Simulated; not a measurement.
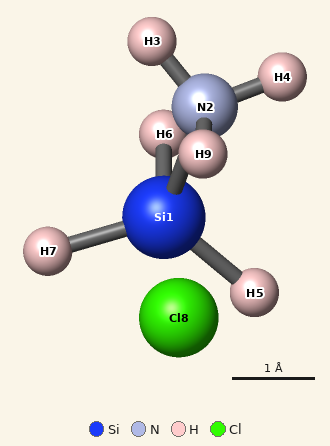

Figure 1. The starting structure (ball-and-stick view, seen at an oblique angle; atoms are numbered from 1 in the order of the input). Bond lengths as drawn: H–N 1.03 to 1.06 Å, H–Si 1.48 to 1.52 Å and N–Si 1.94 Å.

Molecular dynamics of SiNH6Cl (part 1 of 5)

The run: molecular dynamics of SiNH6Cl. Method and program: RKS B3LYP/cc-pVDZ.

It belongs to a series of runs on one base structure; here: dynamics from the highest image of the converged band. Figures and captions count atoms from 1; the log counts them from 0 in places.

**Input**
```yaml
crystal:
  periodic: [false, false, false]
  atoms:
    - { symbol: Si, position_ang: [0.087293, -0.101401, 0.073388] }
    - { symbol: "N", position_ang: [0.121713, -0.207957, 2.009463] }
    - { symbol: H, position_ang: [-0.808372, -0.202108, 2.440682] }
    - { symbol: H, position_ang: [0.675646, 0.542367, 2.435437] }
    - { symbol: H, position_ang: [1.378732, 0.309154, -0.525156] }
    - { symbol: H, position_ang: [-0.715623, 1.19183, 0.106117] }
    - { symbol: H, position_ang: [-0.841886, -1.070766, -0.551637] }
    - { symbol: Cl, position_ang: [1.44226, -2.297715, 0.693116] }
    - { symbol: H, position_ang: [0.617438, -1.133307, 2.13189] }
basis:
  gaussian: { orbitals: cc-pVDZ }
hamiltonian:
  xc: b3lyp
md:
  timestep: 0.5
  n_steps: 200
  ensemble: nve
  temperature: 300.0
  initial_velocities: maxwell_boltzmann
  seed: 9742
```

Machine: 1 thread of Arm Neoverse V1, 24 GiB of memory available, shared host.

Launch command:
```bash
dft run input.yaml --threads 1 --pin off --max-ram 2048MiB --backend cpu --events-out ev --progress --plain --runs-dir out
```

**Log**
```
Engine: dft, aarch64-unknown-linux-gnu
Functional definition: B3LYP
  parameter a0 = 0.2
  parameter ax = 0.72
  parameter ac = 0.81
  exchange = (1 - a0 - ax)*slater_x + ax*b88_x + a0*exact_x
  correlation = (1 - ac)*vwn_rpa_c + ac*lyp_c
888 factors; integrals over basis functions are off by at most 3.2e-4 eV
mean field evaluation 1: about -21985.8572 eV, gradient 4.3e1 eV
mean field evaluation 2: about -21983.7363 eV, gradient 5.3e1 eV
mean field evaluation 4: about -21989.5736 eV, gradient 1.9e0 eV
mean field evaluation 8: about -21989.5984 eV, gradient 5.5e-2 eV
mean field -21989.59839315 eV, -808.1028358631 hartree, gradient 1.3e-5 eV, S^2 0.000000; 0 other end points of the search recorded, 0 dependent functions left out
the calculation of the forces begins
reference -21989.59862477 eV, -808.1028443752 hartree; 22, 22 occupied and 58, 58 virtual orbitals, 888 factors
md step     0: t =     0.00 fs  T =   300.0 K  F+E_penalty+E_count = -21989.59839315 eV  E_kin = 0.271446 eV  conserved = -21989.32694715 eV  (25 SCF iters)
these checks for a lower state are left out or cut short: starts, cluster_reference, orbital_swaps, neighbouring_geometries, increment
888 factors; integrals over basis functions are off by at most 3.3e-4 eV
mean field evaluation 16: about -21989.5694 eV, gradient 1.0e0 eV
mean field -21989.58812962 eV, -808.1024586855 hartree, gradient 8.8e-6 eV, S^2 0.000000; 0 other end points of the search recorded, 0 dependent functions left out
the calculation of the forces begins
reference -21989.58836050 eV, -808.1024671699 hartree; 22, 22 occupied and 58, 58 virtual orbitals, 888 factors
md step     1: t =     0.50 fs  T =   288.8 K  F+E_penalty+E_count = -21989.58812962 eV  E_kin = 0.261319 eV  conserved = -21989.32681093 eV  (27 SCF iters)
[... from here on the SCF iterations and repeated set-up lines of each step are left out, up to the last step ...]
md step     2: t =     1.00 fs  T =   258.5 K  F+E_penalty+E_count = -21989.56015412 eV  E_kin = 0.233909 eV  conserved = -21989.32624542 eV  (27 SCF iters)
md step     3: t =     1.50 fs  T =   218.9 K  F+E_penalty+E_count = -21989.52353375 eV  E_kin = 0.198087 eV  conserved = -21989.32544668 eV  (27 SCF iters)
md step     4: t =     2.00 fs  T =   183.3 K  F+E_penalty+E_count = -21989.49068132 eV  E_kin = 0.165875 eV  conserved = -21989.32480614 eV  (27 SCF iters)
md step     5: t =     2.50 fs  T =   162.2 K  F+E_penalty+E_count = -21989.47143329 eV  E_kin = 0.146772 eV  conserved = -21989.32466159 eV  (28 SCF iters)
md step     6: t =     3.00 fs  T =   158.1 K  F+E_penalty+E_count = -21989.46805506 eV  E_kin = 0.143025 eV  conserved = -21989.32502982 eV  (27 SCF iters)
md step     7: t =     3.50 fs  T =   165.1 K  F+E_penalty+E_count = -21989.47496472 eV  E_kin = 0.149354 eV  conserved = -21989.32561054 eV  (28 SCF iters)
md step     8: t =     4.00 fs  T =   173.6 K  F+E_penalty+E_count = -21989.48312806 eV  E_kin = 0.157077 eV  conserved = -21989.32605144 eV  (28 SCF iters)
md step     9: t =     4.50 fs  T =   176.0 K  F+E_penalty+E_count = -21989.48538334 eV  E_kin = 0.159204 eV  conserved = -21989.32617902 eV  (28 SCF iters)
md step    10: t =     5.00 fs  T =   169.4 K  F+E_penalty+E_count = -21989.47926472 eV  E_kin = 0.153241 eV  conserved = -21989.32602419 eV  (28 SCF iters)
md step    11: t =     5.50 fs  T =   155.9 K  F+E_penalty+E_count = -21989.46674973 eV  E_kin = 0.141030 eV  conserved = -21989.32571974 eV  (28 SCF iters)
md step    12: t =     6.00 fs  T =   140.3 K  F+E_penalty+E_count = -21989.45232574 eV  E_kin = 0.126924 eV  conserved = -21989.32540161 eV  (27 SCF iters)
md step    13: t =     6.50 fs  T =   127.9 K  F+E_penalty+E_count = -21989.44086428 eV  E_kin = 0.115698 eV  conserved = -21989.32516618 eV  (28 SCF iters)
md step    14: t =     7.00 fs  T =   122.6 K  F+E_penalty+E_count = -21989.43603904 eV  E_kin = 0.110972 eV  conserved = -21989.32506687 eV  (27 SCF iters)
md step    15: t =     7.50 fs  T =   126.3 K  F+E_penalty+E_count = -21989.43941279 eV  E_kin = 0.114290 eV  conserved = -21989.32512322 eV  (28 SCF iters)
md step    16: t =     8.00 fs  T =   137.9 K  F+E_penalty+E_count = -21989.45009063 eV  E_kin = 0.124764 eV  conserved = -21989.32532697 eV  (27 SCF iters)
md step    17: t =     8.50 fs  T =   153.9 K  F+E_penalty+E_count = -21989.46486533 eV  E_kin = 0.139227 eV  conserved = -21989.32563814 eV  (27 SCF iters)
md step    18: t =     9.00 fs  T =   169.0 K  F+E_penalty+E_count = -21989.47890519 eV  E_kin = 0.152930 eV  conserved = -21989.32597564 eV  (25 SCF iters)
md step    19: t =     9.50 fs  T =   177.8 K  F+E_penalty+E_count = -21989.48709656 eV  E_kin = 0.160881 eV  conserved = -21989.32621540 eV  (27 SCF iters)
md step    20: t =    10.00 fs  T =   176.6 K  F+E_penalty+E_count = -21989.48600117 eV  E_kin = 0.159779 eV  conserved = -21989.32622199 eV  (28 SCF iters)
md step    21: t =    10.50 fs  T =   165.7 K  F+E_penalty+E_count = -21989.47587685 eV  E_kin = 0.149946 eV  conserved = -21989.32593065 eV  (27 SCF iters)
md step    22: t =    11.00 fs  T =   150.4 K  F+E_penalty+E_count = -21989.46150756 eV  E_kin = 0.136062 eV  conserved = -21989.32544547 eV  (27 SCF iters)
md step    23: t =    11.50 fs  T =   138.6 K  F+E_penalty+E_count = -21989.45047781 eV  E_kin = 0.125435 eV  conserved = -21989.32504236 eV  (27 SCF iters)
md step    24: t =    12.00 fs  T =   137.1 K  F+E_penalty+E_count = -21989.44900547 eV  E_kin = 0.124012 eV  conserved = -21989.32499389 eV  (27 SCF iters)
md step    25: t =    12.50 fs  T =   146.6 K  F+E_penalty+E_count = -21989.45795549 eV  E_kin = 0.132624 eV  conserved = -21989.32533175 eV  (27 SCF iters)
md step    26: t =    13.00 fs  T =   162.0 K  F+E_penalty+E_count = -21989.47237916 eV  E_kin = 0.146570 eV  conserved = -21989.32580964 eV  (27 SCF iters)
md step    27: t =    13.50 fs  T =   175.7 K  F+E_penalty+E_count = -21989.48508454 eV  E_kin = 0.158964 eV  conserved = -21989.32612060 eV  (27 SCF iters)
md step    28: t =    14.00 fs  T =   182.4 K  F+E_penalty+E_count = -21989.49117539 eV  E_kin = 0.165045 eV  conserved = -21989.32613086 eV  (27 SCF iters)
md step    29: t =    14.50 fs  T =   181.5 K  F+E_penalty+E_count = -21989.49017343 eV  E_kin = 0.164253 eV  conserved = -21989.32592061 eV  (27 SCF iters)
md step    30: t =    15.00 fs  T =   176.1 K  F+E_penalty+E_count = -21989.48500052 eV  E_kin = 0.159339 eV  conserved = -21989.32566127 eV  (27 SCF iters)
md step    31: t =    15.50 fs  T =   170.2 K  F+E_penalty+E_count = -21989.47948913 eV  E_kin = 0.154007 eV  conserved = -21989.32548236 eV  (27 SCF iters)
md step    32: t =    16.00 fs  T =   166.8 K  F+E_penalty+E_count = -21989.47638656 eV  E_kin = 0.150966 eV  conserved = -21989.32542010 eV  (27 SCF iters)
md step    33: t =    16.50 fs  T =   167.1 K  F+E_penalty+E_count = -21989.47668328 eV  E_kin = 0.151235 eV  conserved = -21989.32544841 eV  (27 SCF iters)
md step    34: t =    17.00 fs  T =   170.6 K  F+E_penalty+E_count = -21989.47990906 eV  E_kin = 0.154377 eV  conserved = -21989.32553209 eV  (27 SCF iters)
md step    35: t =    17.50 fs  T =   175.7 K  F+E_penalty+E_count = -21989.48465033 eV  E_kin = 0.158997 eV  conserved = -21989.32565361 eV  (27 SCF iters)
md step    36: t =    18.00 fs  T =   180.2 K  F+E_penalty+E_count = -21989.48887521 eV  E_kin = 0.163071 eV  conserved = -21989.32580403 eV  (27 SCF iters)
md step    37: t =    18.50 fs  T =   181.5 K  F+E_penalty+E_count = -21989.49018083 eV  E_kin = 0.164228 eV  conserved = -21989.32595289 eV  (25 SCF iters)
md step    38: t =    19.00 fs  T =   177.2 K  F+E_penalty+E_count = -21989.48636693 eV  E_kin = 0.160339 eV  conserved = -21989.32602767 eV  (27 SCF iters)
md step    39: t =    19.50 fs  T =   166.5 K  F+E_penalty+E_count = -21989.47658635 eV  E_kin = 0.150654 eV  conserved = -21989.32593251 eV  (28 SCF iters)
md step    40: t =    20.00 fs  T =   151.5 K  F+E_penalty+E_count = -21989.46273338 eV  E_kin = 0.137113 eV  conserved = -21989.32562032 eV  (27 SCF iters)
md step    41: t =    20.50 fs  T =   137.9 K  F+E_penalty+E_count = -21989.44997350 eV  E_kin = 0.124789 eV  conserved = -21989.32518490 eV  (27 SCF iters)
md step    42: t =    21.00 fs  T =   132.9 K  F+E_penalty+E_count = -21989.44513486 eV  E_kin = 0.120263 eV  conserved = -21989.32487208 eV  (27 SCF iters)
md step    43: t =    21.50 fs  T =   141.5 K  F+E_penalty+E_count = -21989.45295035 eV  E_kin = 0.128018 eV  conserved = -21989.32493225 eV  (27 SCF iters)
md step    44: t =    22.00 fs  T =   162.5 K  F+E_penalty+E_count = -21989.47239232 eV  E_kin = 0.146989 eV  conserved = -21989.32540352 eV  (27 SCF iters)
md step    45: t =    22.50 fs  T =   188.0 K  F+E_penalty+E_count = -21989.49617268 eV  E_kin = 0.170117 eV  conserved = -21989.32605525 eV  (27 SCF iters)
md step    46: t =    23.00 fs  T =   207.4 K  F+E_penalty+E_count = -21989.51419844 eV  E_kin = 0.187641 eV  conserved = -21989.32655715 eV  (27 SCF iters)
md step    47: t =    23.50 fs  T =   212.1 K  F+E_penalty+E_count = -21989.51857141 eV  E_kin = 0.191879 eV  conserved = -21989.32669285 eV  (27 SCF iters)
md step    48: t =    24.00 fs  T =   199.5 K  F+E_penalty+E_count = -21989.50698795 eV  E_kin = 0.180546 eV  conserved = -21989.32644169 eV  (27 SCF iters)
md step    49: t =    24.50 fs  T =   173.8 K  F+E_penalty+E_count = -21989.48318883 eV  E_kin = 0.157254 eV  conserved = -21989.32593508 eV  (28 SCF iters)
md step    50: t =    25.00 fs  T =   143.3 K  F+E_penalty+E_count = -21989.45499149 eV  E_kin = 0.129616 eV  conserved = -21989.32537561 eV  (28 SCF iters)
md step    51: t =    25.50 fs  T =   117.3 K  F+E_penalty+E_count = -21989.43113619 eV  E_kin = 0.106176 eV  conserved = -21989.32496023 eV  (27 SCF iters)
md step    52: t =    26.00 fs  T =   103.2 K  F+E_penalty+E_count = -21989.41818414 eV  E_kin = 0.093370 eV  conserved = -21989.32481373 eV  (22 SCF iters)
md step    53: t =    26.50 fs  T =   103.4 K  F+E_penalty+E_count = -21989.41852814 eV  E_kin = 0.093578 eV  conserved = -21989.32495032 eV  (27 SCF iters)
md step    54: t =    27.00 fs  T =   115.8 K  F+E_penalty+E_count = -21989.43010682 eV  E_kin = 0.104819 eV  conserved = -21989.32528815 eV  (27 SCF iters)
md step    55: t =    27.50 fs  T =   134.8 K  F+E_penalty+E_count = -21989.44763004 eV  E_kin = 0.121929 eV  conserved = -21989.32570112 eV  (27 SCF iters)
md step    56: t =    28.00 fs  T =   153.1 K  F+E_penalty+E_count = -21989.46455803 eV  E_kin = 0.138494 eV  conserved = -21989.32606448 eV  (26 SCF iters)
md step    57: t =    28.50 fs  T =   164.5 K  F+E_penalty+E_count = -21989.47513956 eV  E_kin = 0.148871 eV  conserved = -21989.32626813 eV  (27 SCF iters)
md step    58: t =    29.00 fs  T =   165.8 K  F+E_penalty+E_count = -21989.47621392 eV  E_kin = 0.149988 eV  conserved = -21989.32622577 eV  (27 SCF iters)
md step    59: t =    29.50 fs  T =   157.6 K  F+E_penalty+E_count = -21989.46853556 eV  E_kin = 0.142617 eV  conserved = -21989.32591822 eV  (27 SCF iters)
md step    60: t =    30.00 fs  T =   145.3 K  F+E_penalty+E_count = -21989.45694254 eV  E_kin = 0.131485 eV  conserved = -21989.32545740 eV  (28 SCF iters)
md step    61: t =    30.50 fs  T =   136.4 K  F+E_penalty+E_count = -21989.44850906 eV  E_kin = 0.123424 eV  conserved = -21989.32508460 eV  (27 SCF iters)
md step    62: t =    31.00 fs  T =   136.9 K  F+E_penalty+E_count = -21989.44886617 eV  E_kin = 0.123835 eV  conserved = -21989.32503129 eV  (28 SCF iters)
md step    63: t =    31.50 fs  T =   147.5 K  F+E_penalty+E_count = -21989.45878109 eV  E_kin = 0.133447 eV  conserved = -21989.32533363 eV  (27 SCF iters)
md step    64: t =    32.00 fs  T =   163.4 K  F+E_penalty+E_count = -21989.47363055 eV  E_kin = 0.147833 eV  conserved = -21989.32579760 eV  (27 SCF iters)
md step    65: t =    32.50 fs  T =   176.9 K  F+E_penalty+E_count = -21989.48624433 eV  E_kin = 0.160083 eV  conserved = -21989.32616126 eV  (27 SCF iters)
md step    66: t =    33.00 fs  T =   181.9 K  F+E_penalty+E_count = -21989.49082760 eV  E_kin = 0.164550 eV  conserved = -21989.32627774 eV  (28 SCF iters)
md step    67: t =    33.50 fs  T =   175.9 K  F+E_penalty+E_count = -21989.48529797 eV  E_kin = 0.159138 eV  conserved = -21989.32616041 eV  (27 SCF iters)
md step    68: t =    34.00 fs  T =   160.6 K  F+E_penalty+E_count = -21989.47125364 eV  E_kin = 0.145344 eV  conserved = -21989.32591005 eV  (27 SCF iters)
md step    69: t =    34.50 fs  T =   140.3 K  F+E_penalty+E_count = -21989.45253855 eV  E_kin = 0.126912 eV  conserved = -21989.32562605 eV  (27 SCF iters)
md step    70: t =    35.00 fs  T =   119.7 K  F+E_penalty+E_count = -21989.43370395 eV  E_kin = 0.108338 eV  conserved = -21989.32536594 eV  (27 SCF iters)
md step    71: t =    35.50 fs  T =   103.7 K  F+E_penalty+E_count = -21989.41901903 eV  E_kin = 0.093863 eV  conserved = -21989.32515599 eV  (28 SCF iters)
md step    72: t =    36.00 fs  T =    96.0 K  F+E_penalty+E_count = -21989.41193048 eV  E_kin = 0.086905 eV  conserved = -21989.32502563 eV  (28 SCF iters)
md step    73: t =    36.50 fs  T =    98.9 K  F+E_penalty+E_count = -21989.41451972 eV  E_kin = 0.089494 eV  conserved = -21989.32502620 eV  (27 SCF iters)
md step    74: t =    37.00 fs  T =   112.2 K  F+E_penalty+E_count = -21989.42672189 eV  E_kin = 0.101515 eV  conserved = -21989.32520643 eV  (27 SCF iters)
md step    75: t =    37.50 fs  T =   132.8 K  F+E_penalty+E_count = -21989.44568053 eV  E_kin = 0.120127 eV  conserved = -21989.32555331 eV  (27 SCF iters)
md step    76: t =    38.00 fs  T =   154.9 K  F+E_penalty+E_count = -21989.46608313 eV  E_kin = 0.140135 eV  conserved = -21989.32594808 eV  (25 SCF iters)
md step    77: t =    38.50 fs  T =   172.2 K  F+E_penalty+E_count = -21989.48204263 eV  E_kin = 0.155843 eV  conserved = -21989.32619943 eV  (27 SCF iters)
md step    78: t =    39.00 fs  T =   181.0 K  F+E_penalty+E_count = -21989.48995606 eV  E_kin = 0.163793 eV  conserved = -21989.32616259 eV  (27 SCF iters)
md step    79: t =    39.50 fs  T =   182.0 K  F+E_penalty+E_count = -21989.49056496 eV  E_kin = 0.164696 eV  conserved = -21989.32586902 eV  (27 SCF iters)
md step    80: t =    40.00 fs  T =   180.0 K  F+E_penalty+E_count = -21989.48837290 eV  E_kin = 0.162831 eV  conserved = -21989.32554198 eV  (27 SCF iters)
md step    81: t =    40.50 fs  T =   180.0 K  F+E_penalty+E_count = -21989.48830252 eV  E_kin = 0.162867 eV  conserved = -21989.32543573 eV  (27 SCF iters)
md step    82: t =    41.00 fs  T =   183.9 K  F+E_penalty+E_count = -21989.49197164 eV  E_kin = 0.166352 eV  conserved = -21989.32562009 eV  (27 SCF iters)
md step    83: t =    41.50 fs  T =   188.7 K  F+E_penalty+E_count = -21989.49665827 eV  E_kin = 0.170727 eV  conserved = -21989.32593081 eV  (27 SCF iters)
md step    84: t =    42.00 fs  T =   189.6 K  F+E_penalty+E_count = -21989.49766770 eV  E_kin = 0.171536 eV  conserved = -21989.32613149 eV  (27 SCF iters)
md step    85: t =    42.50 fs  T =   183.2 K  F+E_penalty+E_count = -21989.49182993 eV  E_kin = 0.165730 eV  conserved = -21989.32610014 eV  (27 SCF iters)
md step    86: t =    43.00 fs  T =   169.7 K  F+E_penalty+E_count = -21989.47941271 eV  E_kin = 0.153535 eV  conserved = -21989.32587787 eV  (27 SCF iters)
md step    87: t =    43.50 fs  T =   152.6 K  F+E_penalty+E_count = -21989.46363326 eV  E_kin = 0.138038 eV  conserved = -21989.32559530 eV  (27 SCF iters)
md step    88: t =    44.00 fs  T =   136.3 K  F+E_penalty+E_count = -21989.44875069 eV  E_kin = 0.123371 eV  conserved = -21989.32537943 eV  (27 SCF iters)
md step    89: t =    44.50 fs  T =   124.7 K  F+E_penalty+E_count = -21989.43812406 eV  E_kin = 0.112824 eV  conserved = -21989.32530036 eV  (27 SCF iters)
md step    90: t =    45.00 fs  T =   119.1 K  F+E_penalty+E_count = -21989.43309916 eV  E_kin = 0.107741 eV  conserved = -21989.32535865 eV  (28 SCF iters)
md step    91: t =    45.50 fs  T =   118.8 K  F+E_penalty+E_count = -21989.43295308 eV  E_kin = 0.107452 eV  conserved = -21989.32550116 eV  (27 SCF iters)
md step    92: t =    46.00 fs  T =   121.6 K  F+E_penalty+E_count = -21989.43567506 eV  E_kin = 0.110022 eV  conserved = -21989.32565285 eV  (27 SCF iters)
md step    93: t =    46.50 fs  T =   125.2 K  F+E_penalty+E_count = -21989.43908312 eV  E_kin = 0.113324 eV  conserved = -21989.32575900 eV  (27 SCF iters)
md step    94: t =    47.00 fs  T =   128.0 K  F+E_penalty+E_count = -21989.44165008 eV  E_kin = 0.115836 eV  conserved = -21989.32581397 eV  (28 SCF iters)
md step    95: t =    47.50 fs  T =   129.1 K  F+E_penalty+E_count = -21989.44263974 eV  E_kin = 0.116797 eV  conserved = -21989.32584236 eV  (26 SCF iters)
md step    96: t =    48.00 fs  T =   128.2 K  F+E_penalty+E_count = -21989.44181210 eV  E_kin = 0.115969 eV  conserved = -21989.32584355 eV  (27 SCF iters)
md step    97: t =    48.50 fs  T =   125.6 K  F+E_penalty+E_count = -21989.43945651 eV  E_kin = 0.113687 eV  conserved = -21989.32576942 eV  (27 SCF iters)
md step    98: t =    49.00 fs  T =   123.1 K  F+E_penalty+E_count = -21989.43698621 eV  E_kin = 0.111385 eV  conserved = -21989.32560135 eV  (27 SCF iters)
md step    99: t =    49.50 fs  T =   123.3 K  F+E_penalty+E_count = -21989.43701518 eV  E_kin = 0.111571 eV  conserved = -21989.32544413 eV  (27 SCF iters)
md step   100: t =    50.00 fs  T =   128.5 K  F+E_penalty+E_count = -21989.44173025 eV  E_kin = 0.116260 eV  conserved = -21989.32547053 eV  (27 SCF iters)
md step   101: t =    50.50 fs  T =   137.8 K  F+E_penalty+E_count = -21989.45044861 eV  E_kin = 0.124719 eV  conserved = -21989.32572966 eV  (27 SCF iters)
md step   102: t =    51.00 fs  T =   146.9 K  F+E_penalty+E_count = -21989.45900800 eV  E_kin = 0.132947 eV  conserved = -21989.32606111 eV  (28 SCF iters)
md step   103: t =    51.50 fs  T =   150.2 K  F+E_penalty+E_count = -21989.46215653 eV  E_kin = 0.135925 eV  conserved = -21989.32623146 eV  (27 SCF iters)
md step   104: t =    52.00 fs  T =   144.7 K  F+E_penalty+E_count = -21989.45701720 eV  E_kin = 0.130889 eV  conserved = -21989.32612826 eV  (28 SCF iters)
md step   105: t =    52.50 fs  T =   131.6 K  F+E_penalty+E_count = -21989.44485694 eV  E_kin = 0.119046 eV  conserved = -21989.32581122 eV  (27 SCF iters)
md step   106: t =    53.00 fs  T =   115.9 K  F+E_penalty+E_count = -21989.43029436 eV  E_kin = 0.104860 eV  conserved = -21989.32543386 eV  (28 SCF iters)
md step   107: t =    53.50 fs  T =   103.8 K  F+E_penalty+E_count = -21989.41902311 eV  E_kin = 0.093882 eV  conserved = -21989.32514140 eV  (27 SCF iters)
md step   108: t =    54.00 fs  T =   100.1 K  F+E_penalty+E_count = -21989.41554828 eV  E_kin = 0.090528 eV  conserved = -21989.32502021 eV  (27 SCF iters)
md step   109: t =    54.50 fs  T =   106.9 K  F+E_penalty+E_count = -21989.42177600 eV  E_kin = 0.096683 eV  conserved = -21989.32509323 eV  (28 SCF iters)
md step   110: t =    55.00 fs  T =   123.0 K  F+E_penalty+E_count = -21989.43660212 eV  E_kin = 0.111269 eV  conserved = -21989.32533306 eV  (28 SCF iters)
md step   111: t =    55.50 fs  T =   144.4 K  F+E_penalty+E_count = -21989.45632526 eV  E_kin = 0.130649 eV  conserved = -21989.32567592 eV  (28 SCF iters)
```

Run time: the B3LYP/cc-pVDZ dynamics run behind this (9 atoms in its input) took 11 min of wall time on one thread of Arm Neoverse V1. The machine was shared, so the time is rough. The program was a development build.
